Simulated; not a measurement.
# The pair H₃O···H₂, charge +1: a pair, distance and slip, part 2 of 2

How does the energy of the pair H₃O···H₂, charge +1 change over two coordinates at once? A grid of runs gives the map.

RKS B3LYP-D4/def2-TZVPD. Earlier steps stand in the parts before.

### Step 9. All points together

225 points were computed. Energies in kcal/mol, from the ion and the molecule far apart, frozen as in the relaxed pair, each in its own basis (no counterpoise correction):

| sideways slip of H5, H6 (Å) ↓, separation of H2 and H5 along their line in the relaxed pair (Å) → | 1.342 | 1.377 | 1.434 | 1.504 | 1.584 | 1.673 | 1.769 | 1.872 | 1.981 | 2.096 | 2.216 | 2.341 | 2.470 | 2.604 | 2.742 |
| --- | --- | --- | --- | --- | --- | --- | --- | --- | --- | --- | --- | --- | --- | --- | --- |
| 3.00 | −1.21 | −1.19 | −1.15 | −1.11 | −1.06 | −1.00 | −0.95 | −0.89 | −0.83 | −0.78 | −0.72 | −0.67 | −0.62 | −0.57 | −0.53 |
| 2.57 | −1.74 | −1.71 | −1.65 | −1.58 | −1.50 | −1.42 | −1.33 | −1.24 | −1.15 | −1.06 | −0.97 | −0.89 | −0.81 | −0.74 | −0.67 |
| 2.14 | −2.47 | −2.43 | −2.36 | −2.26 | −2.15 | −2.02 | −1.89 | −1.75 | −1.61 | −1.46 | −1.32 | −1.19 | −1.07 | −0.96 | −0.85 |
| 1.71 | −3.36 | −3.33 | −3.26 | −3.16 | −3.03 | −2.87 | −2.68 | −2.47 | −2.25 | −2.03 | −1.81 | −1.61 | −1.42 | −1.25 | −1.09 |
| 1.29 | −4.24 | −4.27 | −4.28 | −4.23 | −4.11 | −3.93 | −3.69 | −3.40 | −3.08 | −2.75 | −2.43 | −2.13 | −1.84 | −1.59 | −1.37 |
| 0.86 | −4.85 | −5.03 | −5.22 | −5.32 | −5.28 | −5.10 | −4.81 | −4.44 | −4.01 | −3.56 | −3.11 | −2.68 | −2.30 | −1.95 | −1.65 |
| 0.43 | −4.88 | −5.30 | −5.78 | −6.10 | −6.20 | −6.07 | −5.76 | −5.31 | −4.79 | −4.22 | −3.66 | −3.13 | −2.66 | −2.23 | −1.87 |
| 0.00 | −4.70 | −5.25 | −5.90 | −6.36 | −6.54 | −6.45 | −6.14 | −5.67 | −5.10 | −4.49 | −3.88 | −3.31 | −2.80 | −2.34 | −1.95 |
| −0.43 | −4.88 | −5.30 | −5.78 | −6.10 | −6.20 | −6.07 | −5.76 | −5.31 | −4.79 | −4.22 | −3.66 | −3.13 | −2.66 | −2.23 | −1.87 |
| −0.86 | −4.85 | −5.03 | −5.22 | −5.32 | −5.28 | −5.10 | −4.81 | −4.44 | −4.01 | −3.56 | −3.11 | −2.68 | −2.30 | −1.95 | −1.65 |
| −1.29 | −4.24 | −4.27 | −4.28 | −4.23 | −4.11 | −3.93 | −3.68 | −3.40 | −3.08 | −2.75 | −2.43 | −2.12 | −1.84 | −1.59 | −1.37 |
| −1.71 | −3.36 | −3.33 | −3.26 | −3.16 | −3.03 | −2.86 | −2.68 | −2.47 | −2.25 | −2.03 | −1.81 | −1.61 | −1.42 | −1.25 | −1.09 |
| −2.14 | −2.47 | −2.43 | −2.35 | −2.26 | −2.15 | −2.02 | −1.89 | −1.75 | −1.61 | −1.46 | −1.32 | −1.19 | −1.07 | −0.96 | −0.85 |
| −2.57 | −1.74 | −1.71 | −1.65 | −1.58 | −1.50 | −1.42 | −1.33 | −1.24 | −1.15 | −1.06 | −0.97 | −0.89 | −0.81 | −0.74 | −0.67 |
| −3.00 | −1.21 | −1.19 | −1.15 | −1.11 | −1.06 | −1.00 | −0.95 | −0.89 | −0.83 | −0.78 | −0.72 | −0.67 | −0.62 | −0.57 | −0.53 |

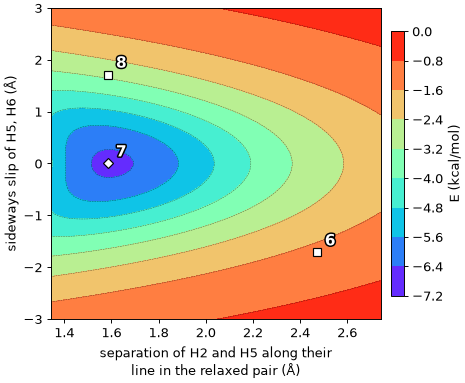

The map; numbers mark the steps of this session that print a point's run. In the figure: filled contours. Between grid points the surface is interpolated.

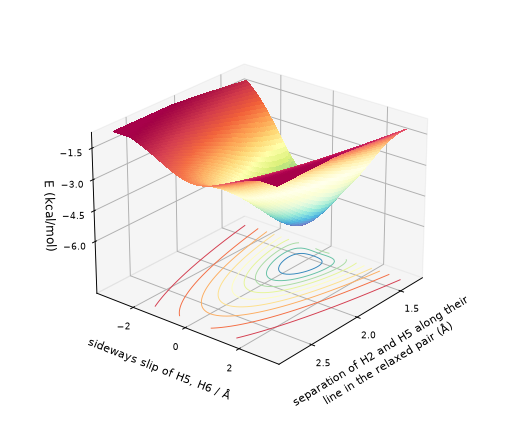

The same map in relief. Drawn: a relief with its contours projected below, the highest walls cut off. Between grid points the surface is interpolated.

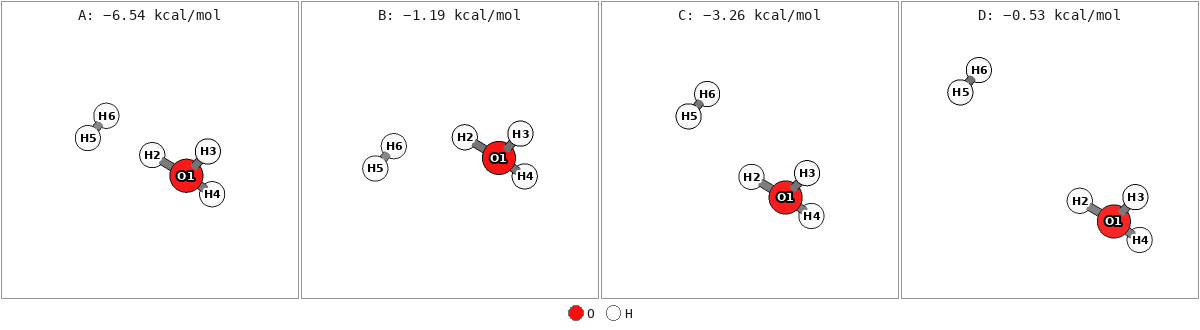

Structures on the grid, at one scale: A at (1.584 Å, 0.00 Å); B at (2.341 Å, 2.14 Å); C at (1.434 Å, −1.71 Å); D at (2.742 Å, −3.00 Å).

The largest force on an atom (eV/Å) at each point:

| sideways slip of H5, H6 (Å) ↓, separation of H2 and H5 along their line in the relaxed pair (Å) → | 1.342 | 1.377 | 1.434 | 1.504 | 1.584 | 1.673 | 1.769 | 1.872 | 1.981 | 2.096 | 2.216 | 2.341 | 2.470 | 2.604 | 2.742 |
| --- | --- | --- | --- | --- | --- | --- | --- | --- | --- | --- | --- | --- | --- | --- | --- |
| 3.00 | 1.07 | 1.07 | 1.07 | 1.07 | 1.07 | 1.07 | 1.07 | 1.07 | 1.07 | 1.07 | 1.07 | 1.07 | 1.08 | 1.08 | 1.08 |
| 2.57 | 1.05 | 1.05 | 1.05 | 1.05 | 1.05 | 1.05 | 1.05 | 1.06 | 1.06 | 1.06 | 1.06 | 1.06 | 1.07 | 1.07 | 1.07 |
| 2.14 | 1.01 | 1.01 | 1.01 | 1.01 | 1.01 | 1.01 | 1.02 | 1.02 | 1.03 | 1.03 | 1.04 | 1.04 | 1.05 | 1.05 | 1.06 |
| 1.71 | 0.93 | 0.93 | 0.92 | 0.93 | 0.93 | 0.94 | 0.94 | 0.96 | 0.97 | 0.98 | 0.99 | 1.01 | 1.02 | 1.03 | 1.04 |
| 1.29 | 0.76 | 0.76 | 0.76 | 0.76 | 0.77 | 0.79 | 0.83 | 0.87 | 0.90 | 0.93 | 0.96 | 0.97 | 0.99 | 1.00 | 1.01 |
| 0.86 | 0.50 | 0.49 | 0.50 | 0.50 | 0.52 | 0.57 | 0.66 | 0.73 | 0.80 | 0.86 | 0.90 | 0.94 | 0.96 | 0.98 | 1.00 |
| 0.43 | 0.69 | 0.55 | 0.37 | 0.24 | 0.24 | 0.32 | 0.46 | 0.59 | 0.69 | 0.78 | 0.85 | 0.90 | 0.94 | 0.96 | 0.99 |
| 0.00 | 0.92 | 0.76 | 0.52 | 0.27 | 0.04 | 0.18 | 0.37 | 0.52 | 0.65 | 0.75 | 0.82 | 0.88 | 0.93 | 0.96 | 0.98 |
| −0.43 | 0.69 | 0.55 | 0.37 | 0.24 | 0.24 | 0.32 | 0.46 | 0.59 | 0.69 | 0.78 | 0.85 | 0.90 | 0.94 | 0.96 | 0.99 |
| −0.86 | 0.50 | 0.49 | 0.50 | 0.50 | 0.52 | 0.57 | 0.66 | 0.73 | 0.80 | 0.86 | 0.90 | 0.94 | 0.96 | 0.98 | 1.00 |
| −1.29 | 0.76 | 0.76 | 0.76 | 0.76 | 0.77 | 0.79 | 0.83 | 0.87 | 0.90 | 0.93 | 0.96 | 0.97 | 0.99 | 1.00 | 1.01 |
| −1.71 | 0.93 | 0.93 | 0.92 | 0.93 | 0.93 | 0.94 | 0.94 | 0.96 | 0.97 | 0.98 | 0.99 | 1.01 | 1.02 | 1.03 | 1.04 |
| −2.14 | 1.01 | 1.01 | 1.01 | 1.01 | 1.01 | 1.01 | 1.02 | 1.02 | 1.03 | 1.03 | 1.04 | 1.04 | 1.05 | 1.05 | 1.06 |
| −2.57 | 1.05 | 1.05 | 1.05 | 1.05 | 1.05 | 1.05 | 1.05 | 1.06 | 1.06 | 1.06 | 1.06 | 1.06 | 1.07 | 1.07 | 1.07 |
| −3.00 | 1.07 | 1.07 | 1.07 | 1.07 | 1.07 | 1.07 | 1.07 | 1.07 | 1.07 | 1.07 | 1.07 | 1.07 | 1.08 | 1.08 | 1.08 |

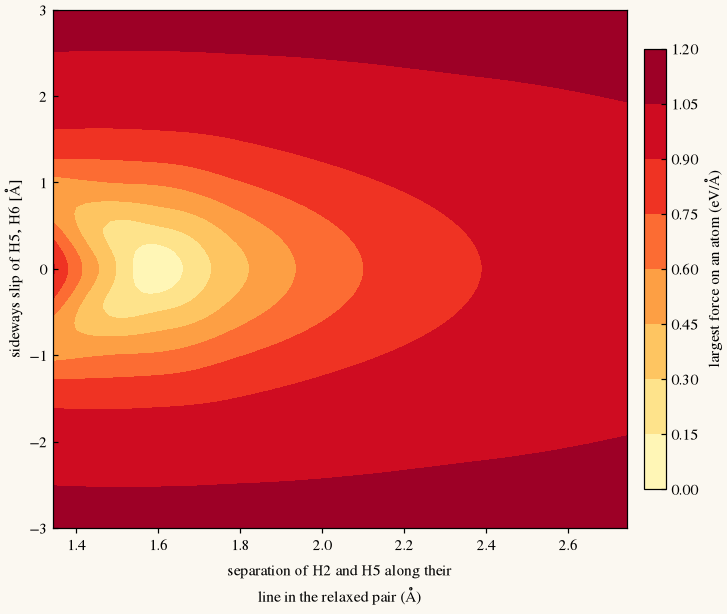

The largest force on an atom over the grid. In the figure: filled contours. Between grid points the surface is interpolated.

### Step 10. Results

What follows sums up all 2 parts.

| quantity | value |
| --- | --- |
| lowest point | (1.584 Å, 0.00 Å), −6.54 kcal/mol |
| highest computed point | (2.742 Å, −3.00 Å), 6.01 kcal/mol above the lowest |
| largest force on an atom (eV/Å) | 0.04 at (1.584 Å, 0.00 Å) to 1.08 at (2.742 Å, −3.00 Å); 0.04 at the lowest point |
| time for the whole task | 4.2 min on 1 thread, shared host |

What this shows: The lowest computed point is at (1.584 Å, 0.00 Å), −6.54 kcal/mol from the ion and the molecule far apart, frozen as in the relaxed pair, each in its own basis (no counterpoise correction). The grid shows no other well, apart from its symmetry copies. The highest computed point, (2.742 Å, −3.00 Å), lies 6.01 kcal/mol above the lowest. Round the minimum the two coordinates are nearly uncoupled. No counterpoise correction was made, so wells between separate parts tend to come out somewhat too deep.

Hardware for the timed run behind this: one thread of Arm Neoverse V2. The machine was shared with other jobs. The program was a development build.
